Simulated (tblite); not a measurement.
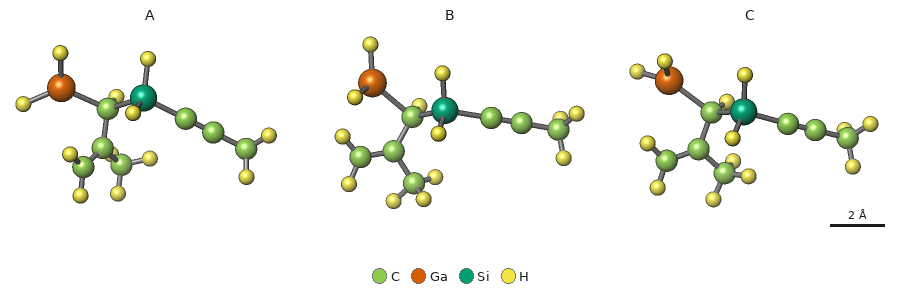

3 geometries from one relaxation of C7H13GaSi, in shuffled order. The picture is a ball-and-stick view, seen at a tilt.

The calculation used GFN2-xTB geometry optimisation, gas phase (tblite). 

Order the frames from highest to lowest energy.

Answer. B, C, A. They are steps 0, 119, 278, at +23.8 kcal/mol, +1.80 kcal/mol relative to the last. The atom that moves furthest after the best rigid fit is an H atom (2.86 Å). By element the largest moves are H 2.86 Å, C 1.07 Å, Si 0.50 Å, Ga 0.46 Å. Some distances before and after: Ga–H 2.296 → 2.644 Å, C–Ga 2.844 → 3.079 Å, Ga–H 1.447 → 1.582 Å, C–Si 1.819 → 1.917 Å. Bond angles that change, for instance: H–Ga–H 104.2° → 113.9°, Si–C–H 116.5° → 107.4°, Ga–C–Si 97.2° → 106.0°. Among other motions, groups turn about C–C by about 40°, C–C by about 35°, C–Si by about 30°. The energy falls by 23.8 kcal/mol in 278 geometry steps. Cost: 5.3 s on 1 thread of Arm Neoverse N1, with other jobs on the host.
